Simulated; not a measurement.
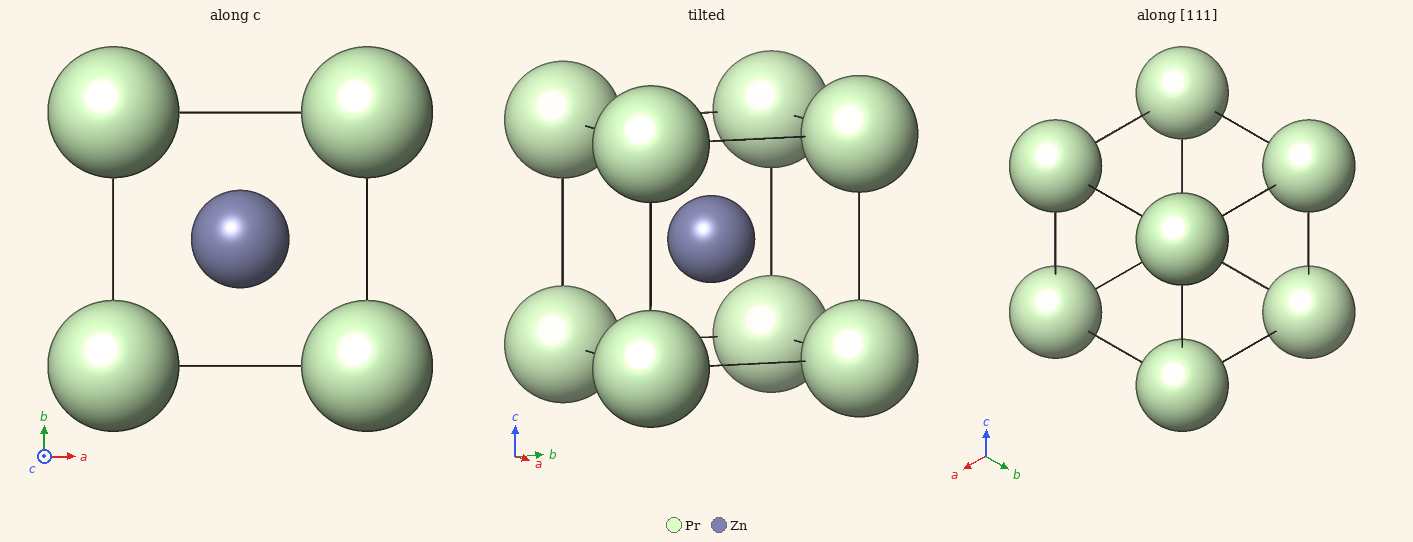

This spheres-only model is shown along the c axis, slightly off an axis and along [111]. Lines trace the edges of the conventional unit cell.

Cell constants: a = 3.678 Å, b = 3.678 Å, c = 3.678 Å, α = 90.00°, β = 90.00°, γ = 90.00°.

Question: Work out the formula from the picture.

Answer: PrZn. The cell holds 1 Pr, 1 Zn, counting shared atoms by their share.

Question: Which of the 230 space groups is it?

Answer: Pm-3m (No. 221), with Pr on 1a and Zn on 1b.

Question: Which known structure type is this?

Answer: Caesium chloride (CsCl, B2) type.

Its origin is a structure type known for this compound. Earlier steps of the study, as a rule a relaxation of our own, may have changed the cell and positions, so they can lie some per cent off the listed ones. It went into a calculation with the program.

Time and hardware: the PBE+U single point behind this (4 atoms in its input) took 59 s (wall time) on 4 threads of Arm Neoverse V1, with a peak memory of 1 GiB. The host was shared, and the program was a development build.
